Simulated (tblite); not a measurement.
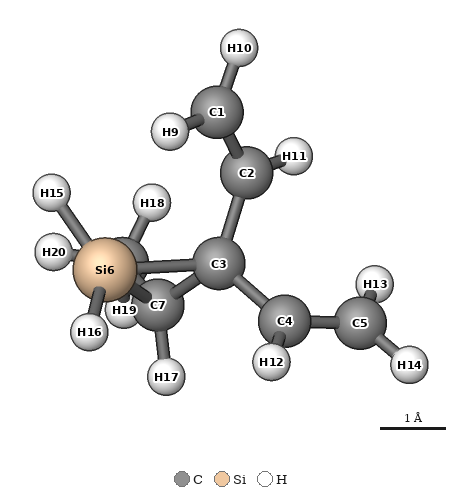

*The starting structure (ball-and-stick view, seen at a tilt; atoms are numbered from 1 in the order of the input).*

## Geometry relaxation of C₇H₁₂Si (part 1 of 2)

System: C₇H₁₂Si.
Method: GFN2-xTB geometry optimisation, gas phase (tblite 0.8.0).

It belongs to a series of runs on one base structure; here: H on C replaced by vinyl.

Input file
```
{"job": {"kind": "relax", "xc": "GFN2-xTB", "basis": "xTB"}, "charge": 0, "multiplicity": 1}
C      0.588800     2.299500    -0.349300
C      0.673600     1.007300    -0.702700
C      0.292400    -0.074100     0.233700
C      1.442900    -0.804600     0.810400
C      2.295500    -1.347700    -0.043200
Si    -1.095000     0.499300     1.381000
C     -0.954100    -0.862400     0.115300
C     -1.919700    -0.737800    -1.004900
H      0.198900     2.534000     0.649400
H      0.877900     3.043300    -1.054900
H      1.059900     0.732500    -1.689200
H      1.580400    -0.913700     1.900200
H      2.178200    -1.263300    -1.117300
H      3.144800    -1.885900     0.354600
H     -1.883200     1.662200     0.964500
H     -0.926100     0.194700     2.804300
H     -0.890800    -1.897800     0.552000
H     -1.584400    -0.134300    -1.848300
H     -2.248000    -1.760700    -1.356800
H     -2.837200    -0.279700    -0.601900
```

The first line tells a small driver script what to run in tblite; the rest is the geometry in Å.

Hardware: 1 CPU thread, shared host.

Launch command:
```bash
OMP_NUM_THREADS=1 python <driver script> task.json out
```

The program's output
```
step      E/eV     max force
  0    -617.31504    2.207
  1    -617.51137    1.091
  2    -617.58574    0.922
  3    -617.66006    0.657
  4    -617.71392    0.589
  5    -617.74754    0.533
  6    -617.78504    0.350
  7    -617.80899    0.332
  8    -617.82774    0.336
  9    -617.84235    0.368
 10    -617.85802    0.357
 11    -617.87525    0.300
 12    -617.89068    0.265
 13    -617.90062    0.233
 14    -617.90939    0.308
 15    -617.91875    0.294
 16    -617.92765    0.211
 17    -617.93488    0.213
 18    -617.94061    0.192
 19    -617.94595    0.214
 20    -617.95124    0.196
 21    -617.95671    0.171
 22    -617.96251    0.163
 23    -617.96834    0.159
 24    -617.97344    0.140
 25    -617.97697    0.112
 26    -617.97932    0.094
 27    -617.98141    0.105
 28    -617.98330    0.094
 29    -617.98475    0.084
 30    -617.98590    0.082
 31    -617.98700    0.083
 32    -617.98814    0.091
 33    -617.98911    0.062
 34    -617.98979    0.051
 35    -617.99039    0.062
 36    -617.99122    0.078
 37    -617.99248    0.093
 38    -617.99427    0.114
 39    -617.99677    0.133
 40    -618.00050    0.150
 41    -618.00637    0.243
 42    -618.01553    0.317
 43    -618.02925    0.347
 44    -618.04712    0.255
 45    -618.06551    0.216
 46    -618.06997    0.466
 47    -618.07470    0.562
 48    -618.09155    0.236
 49    -618.09980    0.222
 50    -618.11214    0.567
 51    -618.12753    0.172
 52    -618.13584    0.209
 53    -618.15490    0.307
 54    -618.16317    0.183
 55    -618.17026    0.201
 56    -618.17715    0.221
 57    -618.18557    0.266
 58    -618.19356    0.200
 59    -618.20053    0.231
 60    -618.20682    0.193
 61    -618.21400    0.173
 62    -618.22351    0.204
 63    -618.22972    0.224
 64    -618.23545    0.154
 65    -618.23840    0.127
 66    -618.24017    0.089
 67    -618.24159    0.090
 68    -618.24345    0.100
 69    -618.24522    0.109
 70    -618.24658    0.093
 71    -618.24745    0.078
 72    -618.24804    0.062
 73    -618.24850    0.058
 74    -618.24887    0.048
 75    -618.24914    0.033
 76    -618.24936    0.034
 77    -618.24958    0.045
 78    -618.24982    0.044
 79    -618.25007    0.035
 80    -618.25033    0.045
 81    -618.25065    0.051
 82    -618.25105    0.048
 83    -618.25147    0.044
 84    -618.25186    0.044
 85    -618.25221    0.045
 86    -618.25263    0.054
 87    -618.25315    0.055
 88    -618.25369    0.056
 89    -618.25408    0.042
 90    -618.25431    0.048
 91    -618.25450    0.037
 92    -618.25477    0.038
 93    -618.25526    0.046
 94    -618.25561    0.040
 95    -618.25590    0.031
 96    -618.25606    0.026
 97    -618.25619    0.029
 98    -618.25634    0.029
 99    -618.25648    0.026
100    -618.25656    0.020
101    -618.25662    0.017
102    -618.25669    0.019
103    -618.25679    0.022
104    -618.25691    0.021
105    -618.25700    0.018
106    -618.25703    0.013
107    -618.25706    0.010
108    -618.25708    0.013
109    -618.25712    0.013
110    -618.25715    0.010
111    -618.25717    0.011
112    -618.25719    0.010
113    -618.25721    0.009
```

Trajectory as extended XYZ (Å, eV, eV/Å), 24 of the 114 frames kept, from step=0 to step=113
```
20
Properties=species:S:1:pos:R:3:forces:R:3 step=0 energy=-617.31504
C     0.5888    2.2995   -0.3493   -0.0490  -1.6290  -0.1110
C     0.6736    1.0073   -0.7027   -0.0140   0.8140  -0.2710
C     0.2924   -0.0741    0.2337    0.7830   1.3710   0.9600
C     1.4429   -0.8046    0.8104    0.3070  -0.2090  -0.3280
C     2.2955   -1.3477   -0.0432    0.4560  -0.2350   0.5050
Si   -1.0950    0.4993    1.3810   -0.2680   0.3850   1.4510
C    -0.9541   -0.8624    0.1153   -0.9140  -1.8020   0.8870
C    -1.9197   -0.7378   -1.0049   -1.4740  -1.0110  -0.7370
H     0.1989    2.5340    0.6494    0.4870   0.3030  -0.7420
H     0.8779    3.0433   -1.0549    0.0700   0.5220   0.0540
H     1.0599    0.7325   -1.6892   -0.1330   0.1140   0.2920
H     1.5804   -0.9137    1.9002   -0.2560   0.1290  -0.7290
H     2.1782   -1.2633   -1.1173    0.1190  -0.1020   0.3400
H     3.1448   -1.8859    0.3546    0.0670  -0.0550  -0.3760
H    -1.8832    1.6622    0.9645    0.0240  -0.3550   0.1840
H    -0.9261    0.1947    2.8043   -0.1070   0.0580  -0.3130
H    -0.8908   -1.8978    0.5520    0.1550   0.9110  -0.6870
H    -1.5844   -0.1343   -1.8483    0.1260  -0.1900   0.1400
H    -2.2480   -1.7607   -1.3568    0.5170   1.0410   0.0130
H    -2.8372   -0.2797   -0.6019    0.1040  -0.0590  -0.5310
20
Properties=species:S:1:pos:R:3:forces:R:3 step=5 energy=-617.74754
C     0.6010    2.2788   -0.3946    0.0170   0.2410   0.0260
C     0.6584    1.0007   -0.7094   -0.0220   0.1100  -0.1220
C     0.2846   -0.0054    0.3148   -0.0730  -0.2490  -0.4660
C     1.4512   -0.7970    0.7794   -0.0150  -0.0370   0.1150
C     2.3310   -1.3635   -0.0255   -0.0090   0.0180  -0.0520
Si   -1.1166    0.4983    1.4639   -0.0070  -0.0480   0.3000
C    -1.0225   -0.8594    0.1783    0.1590  -0.2230  -0.0230
C    -1.9633   -0.7596   -1.0067   -0.0760  -0.0510  -0.0330
H     0.2555    2.5747    0.5794    0.0350   0.1490   0.1030
H     0.8809    3.0853   -1.0373    0.1460   0.1100  -0.3430
H     1.0503    0.7222   -1.6823   -0.1410  -0.2560   0.1240
H     1.5550   -0.9057    1.8471    0.0080  -0.0380   0.2060
H     2.2049   -1.2794   -1.0874    0.1630  -0.0530  -0.2070
H     3.1859   -1.9197    0.3248   -0.1050   0.0220   0.0130
H    -1.8930    1.6251    0.9972   -0.1740   0.0660   0.1620
H    -0.9374    0.1905    2.8502   -0.0610  -0.0430   0.4330
H    -0.8610   -1.8878    0.5027    0.0120   0.1830  -0.0680
H    -1.5659   -0.1678   -1.8250    0.1880   0.0660   0.0050
H    -2.2246   -1.7436   -1.4015    0.1050   0.0960   0.0740
H    -2.8794   -0.2758   -0.6713   -0.1500  -0.0610  -0.2480
20
Properties=species:S:1:pos:R:3:forces:R:3 step=10 energy=-617.85802
C     0.6194    2.3194   -0.4265    0.0230  -0.1460  -0.0820
C     0.6333    1.0274   -0.7167   -0.0220  -0.0870   0.1960
C     0.2623    0.0010    0.3029   -0.0250   0.0860   0.2130
C     1.4409   -0.8016    0.7700   -0.0240   0.0660  -0.2030
C     2.3329   -1.3617   -0.0360   -0.2120   0.1000   0.0990
Si   -1.1079    0.4668    1.5400   -0.0450  -0.0140  -0.0780
C    -1.0462   -0.8529    0.1868    0.0780   0.1650   0.1140
C    -1.9729   -0.7542   -1.0163    0.2720   0.0810   0.1010
H     0.2970    2.6382    0.5556    0.0460   0.0860  -0.1360
H     0.9165    3.1038   -1.1065    0.0110  -0.1760  -0.0320
H     1.0061    0.6587   -1.6650   -0.1100   0.0980  -0.0440
H     1.5413   -0.9106    1.8479   -0.0110  -0.0470  -0.1660
H     2.2597   -1.2974   -1.1077   -0.0380   0.0730  -0.0440
H     3.1751   -1.9266    0.3229    0.0000  -0.0180   0.1430
H    -1.9289    1.5949    1.0829    0.0990  -0.1990   0.2790
H    -0.9637    0.1803    2.9633   -0.0420  -0.0020  -0.1960
H    -0.8424   -1.8782    0.4768   -0.0690  -0.0190   0.0020
H    -1.5119   -0.1671   -1.8031    0.0240   0.0990  -0.1000
H    -2.1904   -1.7377   -1.4093    0.0240  -0.2180  -0.1100
H    -2.9250   -0.2918   -0.7649    0.0210   0.0690   0.0460
20
Properties=species:S:1:pos:R:3:forces:R:3 step=15 energy=-617.91875
C     0.6344    2.3218   -0.4569   -0.0080   0.0590  -0.0070
C     0.6111    1.0240   -0.6960   -0.0780   0.0240  -0.1320
C     0.2462    0.0216    0.3316    0.0380   0.0440   0.0600
C     1.4226   -0.7860    0.7473    0.0590  -0.0870   0.0860
C     2.3120   -1.3526   -0.0507    0.0730   0.0200  -0.0060
Si   -1.1102    0.4362    1.5857    0.0010  -0.0030  -0.0300
C    -1.0461   -0.8367    0.2011   -0.1440  -0.1040  -0.0950
C    -1.9365   -0.7463   -1.0271   -0.0680   0.0000  -0.1130
H     0.3361    2.7093    0.5047    0.0190   0.0260  -0.0060
H     0.9492    3.0536   -1.1817    0.0030  -0.0610  -0.0660
H     0.9337    0.6414   -1.6554   -0.0140  -0.0130  -0.0730
H     1.5292   -0.9328    1.8139   -0.0060  -0.0400   0.1010
H     2.2839   -1.2831   -1.1264   -0.0440   0.0550   0.0650
H     3.1334   -1.9184    0.3614   -0.0340  -0.0150  -0.0660
H    -1.9481    1.5504    1.2225   -0.1580   0.2480   0.0040
H    -0.9902    0.1606    2.9972    0.0660  -0.1670   0.1110
H    -0.8511   -1.8681    0.4691    0.0300  -0.0720   0.0750
H    -1.4701   -0.1441   -1.8069    0.0010  -0.0670   0.0340
H    -2.1359   -1.7451   -1.4235    0.1180   0.1550  -0.0230
H    -2.9091   -0.2951   -0.8131    0.1470  -0.0010   0.0800
20
Properties=species:S:1:pos:R:3:forces:R:3 step=20 energy=-617.95124
C     0.6380    2.3231   -0.4849   -0.0130  -0.0320  -0.0590
C     0.5791    1.0215   -0.7034    0.0630  -0.0450   0.0650
C     0.2388    0.0328    0.3543   -0.0460  -0.0730  -0.0860
C     1.4163   -0.7875    0.7601   -0.0220   0.0710   0.0490
C     2.3092   -1.3364   -0.0476   -0.0600  -0.0010   0.0660
Si   -1.1334    0.4333    1.6040   -0.0180   0.0400   0.0210
C    -1.0530   -0.8415    0.2094    0.1160   0.0590   0.0560
C    -1.9095   -0.7391   -1.0414    0.0560  -0.0080   0.0830
H     0.3674    2.7552    0.4669    0.0370  -0.0470  -0.0450
H     0.9653    3.0086   -1.2475   -0.0430   0.0620  -0.0330
H     0.8814    0.6335   -1.6717   -0.0690  -0.0420   0.0750
H     1.5198   -0.9620    1.8243   -0.0510  -0.0050   0.0470
H     2.2790   -1.2491   -1.1208   -0.0050   0.0680   0.0410
H     3.1121   -1.9273    0.3616    0.0370  -0.0170  -0.0890
H    -1.9879    1.5808    1.3150    0.0940  -0.0900   0.0330
H    -0.9835    0.0933    3.0158    0.0140  -0.0670  -0.1840
H    -0.8551   -1.8762    0.4851   -0.0270   0.1000  -0.0020
H    -1.4377   -0.1356   -1.8134    0.0590   0.0680   0.0670
H    -2.0789   -1.7291   -1.4575   -0.0660  -0.0060  -0.0180
H    -2.8726   -0.2877   -0.8115   -0.0560  -0.0360  -0.0860
20
Properties=species:S:1:pos:R:3:forces:R:3 step=25 energy=-617.97697
C     0.6406    2.3202   -0.5312    0.0350  -0.0270   0.0190
C     0.5660    1.0125   -0.7011    0.0190  -0.0070  -0.0410
C     0.2339    0.0404    0.3711    0.0750   0.0480   0.0550
C     1.4061   -0.7796    0.7936    0.0220  -0.0460  -0.0190
C     2.2931   -1.3205   -0.0257    0.0400   0.0180  -0.0370
Si   -1.1432    0.4377    1.6138    0.0570  -0.0240  -0.0040
C    -1.0493   -0.8310    0.2216   -0.0560   0.0050  -0.0310
C    -1.8783   -0.7297   -1.0433   -0.0500   0.0280  -0.0440
H     0.4113    2.7799    0.4171    0.0150  -0.0090   0.0070
H     0.9581    2.9835   -1.3203   -0.0850  -0.0250   0.0090
H     0.8119    0.5974   -1.6703    0.0350  -0.0700  -0.0480
H     1.4865   -0.9868    1.8552   -0.0500   0.0220  -0.0100
H     2.2694   -1.1869   -1.0934   -0.0670   0.0860  -0.0240
H     3.1018   -1.9386    0.3277   -0.0170   0.0170   0.1050
H    -1.9982    1.5897    1.4083    0.0170   0.0330  -0.0490
H    -0.9679   -0.0064    2.9811    0.0170  -0.0610   0.0840
H    -0.8631   -1.8609    0.5083   -0.0030  -0.0280   0.0170
H    -1.3848   -0.1050   -1.7844   -0.0280   0.0370   0.0080
H    -2.0427   -1.7089   -1.4885    0.0620  -0.0280   0.0240
H    -2.8563   -0.2964   -0.8429   -0.0380   0.0330  -0.0210
20
Properties=species:S:1:pos:R:3:forces:R:3 step=29 energy=-617.98475
C     0.6464    2.3123   -0.5396   -0.0200  -0.0060  -0.0150
C     0.5713    1.0045   -0.7059   -0.0110  -0.0250  -0.0060
C     0.2414    0.0435    0.3768   -0.0670  -0.0320  -0.0390
C     1.4066   -0.7823    0.7993   -0.0590   0.0070   0.0040
C     2.2953   -1.3136   -0.0241   -0.0160   0.0370   0.0370
Si   -1.1353    0.4365    1.6192   -0.0010   0.0150   0.0640
C    -1.0523   -0.8253    0.2215    0.0220   0.0150   0.0380
C    -1.8787   -0.7235   -1.0466    0.0270   0.0120   0.0280
H     0.4253    2.7782    0.4077    0.0170  -0.0410   0.0210
H     0.9363    2.9775   -1.3354   -0.0190  -0.0050  -0.0400
H     0.8033    0.5754   -1.6746    0.0260   0.0080   0.0040
H     1.4682   -0.9891    1.8616    0.0230  -0.0400  -0.0110
H     2.2549   -1.1541   -1.0889    0.0510  -0.0080   0.0350
H     3.0974   -1.9368    0.3365   -0.0030   0.0280  -0.0210
H    -1.9898    1.5938    1.4157    0.0640  -0.0220  -0.0120
H    -0.9604   -0.0410    2.9814   -0.0040   0.0080  -0.0120
H    -0.8677   -1.8555    0.5145   -0.0230   0.0170  -0.0290
H    -1.3803   -0.0889   -1.7747   -0.0390   0.0160  -0.0490
H    -2.0252   -1.7068   -1.4903    0.0330   0.0320  -0.0110
H    -2.8619   -0.2943   -0.8571   -0.0010  -0.0160   0.0150
20
Properties=species:S:1:pos:R:3:forces:R:3 step=34 energy=-617.98979
C     0.6441    2.3033   -0.5528   -0.0140  -0.0110  -0.0080
C     0.5685    0.9947   -0.7116   -0.0120   0.0000   0.0090
C     0.2354    0.0422    0.3777    0.0360   0.0130   0.0280
C     1.3943   -0.7841    0.8064    0.0300  -0.0120   0.0030
C     2.2934   -1.2985   -0.0145    0.0210  -0.0160  -0.0140
Si   -1.1278    0.4361    1.6340   -0.0130  -0.0090  -0.0310
C    -1.0576   -0.8171    0.2269    0.0010   0.0010  -0.0210
C    -1.8735   -0.7124   -1.0463   -0.0220   0.0040  -0.0180
H     0.4421    2.7657    0.4008   -0.0140  -0.0040  -0.0180
H     0.9148    2.9659   -1.3586    0.0080  -0.0140   0.0090
H     0.8007    0.5602   -1.6777   -0.0180   0.0000   0.0010
H     1.4572   -1.0047    1.8651   -0.0320  -0.0240   0.0140
H     2.2611   -1.1287   -1.0763    0.0430   0.0110  -0.0260
H     3.0933   -1.9258    0.3390    0.0380   0.0060   0.0250
H    -1.9682    1.5974    1.4229    0.0120   0.0350   0.0100
H    -0.9550   -0.0692    2.9845   -0.0010   0.0220   0.0160
H    -0.8782   -1.8493    0.5129   -0.0170  -0.0090  -0.0030
H    -1.3869   -0.0713   -1.7774    0.0020   0.0410   0.0230
H    -1.9994   -1.6943   -1.4963   -0.0100  -0.0180  -0.0250
H    -2.8634   -0.2994   -0.8616   -0.0380  -0.0140   0.0240
20
Properties=species:S:1:pos:R:3:forces:R:3 step=39 energy=-617.99677
C     0.6291    2.2862   -0.5720    0.0530   0.0280   0.0520
C     0.5615    0.9771   -0.7138    0.0560  -0.0180  -0.0230
C     0.2408    0.0361    0.3874   -0.0600  -0.0810  -0.0870
C     1.3955   -0.7965    0.8127   -0.0450  -0.0520  -0.0550
C     2.3115   -1.2873   -0.0066    0.0720   0.0430   0.0560
Si   -1.1262    0.4305    1.6409    0.0240   0.0440   0.0070
C    -1.0649   -0.8078    0.2214   -0.0160  -0.0450   0.0440
C    -1.8829   -0.6964   -1.0526    0.0140  -0.0140   0.0510
H     0.4491    2.7436    0.3855   -0.0590   0.0970   0.0360
H     0.8913    2.9439   -1.3828   -0.0010   0.0120  -0.0180
H     0.7886    0.5401   -1.6785   -0.0340  -0.0690  -0.0280
H     1.4247   -1.0480    1.8691    0.0380  -0.0140  -0.0970
H     2.3128   -1.0937   -1.0678   -0.0030   0.0220   0.0990
H     3.1172   -1.9017    0.3582    0.0130  -0.0330  -0.0020
H    -1.9216    1.6251    1.4332   -0.0020   0.0010   0.0270
H    -0.9526   -0.0750    2.9961   -0.0230   0.0420  -0.0750
H    -0.9062   -1.8444    0.5023    0.0140  -0.0240   0.0290
H    -1.4112   -0.0203   -1.7640   -0.0810   0.0020   0.0520
H    -1.9734   -1.6764   -1.5215   -0.0060   0.0890  -0.0280
H    -2.8883   -0.3247   -0.8502    0.0470  -0.0300  -0.0390
20
Properties=species:S:1:pos:R:3:forces:R:3 step=44 energy=-618.04712
C     0.5948    2.2047   -0.6246   -0.0200  -0.0380  -0.0860
C     0.5638    0.8873   -0.7369   -0.1910   0.0510  -0.0840
C     0.2460   -0.0465    0.3724    0.1120   0.0780   0.0130
C     1.3810   -0.8935    0.8070    0.1320  -0.0390  -0.0480
C     2.4431   -1.2083    0.0744   -0.1940   0.0150   0.0110
Si   -1.0985    0.4526    1.6330    0.2030   0.0220  -0.1520
C    -1.1086   -0.7981    0.2218   -0.0710   0.0350  -0.0880
C    -1.9221   -0.6300   -1.0474   -0.1190   0.0240  -0.0940
H     0.4286    2.6979    0.3264    0.0710  -0.0930  -0.1980
H     0.7761    2.8444   -1.4788    0.0610  -0.0690   0.1670
H     0.7133    0.4115   -1.7030    0.1080   0.1300   0.0420
H     1.2982   -1.2643    1.8243    0.0500  -0.0690  -0.0800
H     2.5430   -0.8972   -0.9537    0.0300   0.0940   0.0990
H     3.2499   -1.8192    0.4489   -0.1120   0.0230   0.0650
H    -1.7028    1.7634    1.4858   -0.0880  -0.0890  -0.0210
H    -0.9505   -0.0756    2.9724   -0.0170  -0.0330   0.1100
H    -1.0307   -1.8458    0.4922   -0.0070  -0.0320   0.1180
H    -1.5866    0.2209   -1.6472   -0.0340  -0.1450   0.1930
H    -1.8704   -1.5324   -1.6653    0.0780   0.1880   0.0670
H    -2.9726   -0.4612   -0.8049    0.0080  -0.0530  -0.0330
20
Properties=species:S:1:pos:R:3:forces:R:3 step=49 energy=-618.09980
C     0.5808    2.1380   -0.6953   -0.0940   0.0230  -0.0610
C     0.5370    0.8214   -0.7653   -0.0370  -0.0200  -0.0550
C     0.2458   -0.0914    0.3622    0.0040   0.0080   0.0010
C     1.3619   -0.9525    0.7908   -0.0030   0.0190  -0.0190
C     2.4986   -1.1375    0.1354    0.0040  -0.0850  -0.0040
Si   -1.0364    0.4615    1.6498   -0.0900  -0.0170   0.0920
C    -1.1565   -0.7760    0.2306    0.1750  -0.0030   0.0200
C    -1.9454   -0.5735   -1.0471    0.0000   0.0030   0.1190
H     0.4634    2.6763    0.2300    0.0090  -0.0700   0.0770
H     0.6985    2.7502   -1.5702    0.1810   0.0490  -0.1190
H     0.6526    0.3166   -1.7156    0.1060   0.0740  -0.1420
H     1.2136   -1.4327    1.7518    0.0120  -0.0840  -0.0540
H     2.6931   -0.7139   -0.8345   -0.0270   0.1410   0.0330
H     3.2879   -1.7542    0.5313   -0.0300  -0.0410   0.0450
H    -1.5642    1.8101    1.5750   -0.0950  -0.0630  -0.0530
H    -0.9568   -0.1239    2.9798    0.0260   0.0240  -0.0210
H    -1.1213   -1.8297    0.5024   -0.0560   0.0630   0.0700
H    -1.7052    0.3697   -1.5312    0.0130   0.0450   0.0900
H    -1.7422   -1.3791   -1.7528    0.0080   0.0260  -0.0010
H    -3.0104   -0.5687   -0.8302   -0.1090  -0.0920  -0.0170
20
Properties=species:S:1:pos:R:3:forces:R:3 step=54 energy=-618.16317
C     0.5471    2.0802   -0.7679    0.1620  -0.0100  -0.0170
C     0.5164    0.7607   -0.8266    0.1460   0.0290   0.0280
C     0.2483   -0.1439    0.3209   -0.0560   0.0050   0.0280
C     1.3536   -1.0188    0.7464   -0.0750  -0.0020   0.0210
C     2.5608   -1.0851    0.2031    0.0220   0.1070   0.0080
Si   -0.9847    0.4764    1.6466   -0.0340  -0.0360   0.0710
C    -1.1809   -0.7688    0.2508   -0.0680   0.0360  -0.0160
C    -1.9870   -0.5276   -1.0060    0.0230   0.0110  -0.0400
H     0.4642    2.6197    0.1631   -0.0750  -0.0580  -0.0360
H     0.6989    2.6841   -1.6478    0.0470  -0.0040  -0.0060
H     0.6583    0.2673   -1.7825   -0.0170  -0.0200   0.0150
H     1.1563   -1.6324    1.6193   -0.1700  -0.0100  -0.0670
H     2.8296   -0.4927   -0.6554    0.0550  -0.0110   0.0150
H     3.3269   -1.7188    0.6229   -0.0520   0.0340  -0.1130
H    -1.4758    1.8371    1.5948   -0.0890  -0.0030  -0.0710
H    -0.9525   -0.1241    2.9683    0.0940   0.0130   0.0470
H    -1.2179   -1.8101    0.5567    0.0640  -0.0580  -0.0310
H    -1.8706    0.4978   -1.3448   -0.0750   0.0920   0.0470
H    -1.6466   -1.1719   -1.8177   -0.0010  -0.0840   0.0400
H    -3.0495   -0.7187   -0.8473    0.0970  -0.0300   0.0770
```

The GFN2-xTB geometry optimisation behind this (20 atoms in its input) took 1.6 s (wall time) on one thread of Arm Neoverse N1, with a peak memory of 0.18 GiB. The machine was shared, so the time is rough.
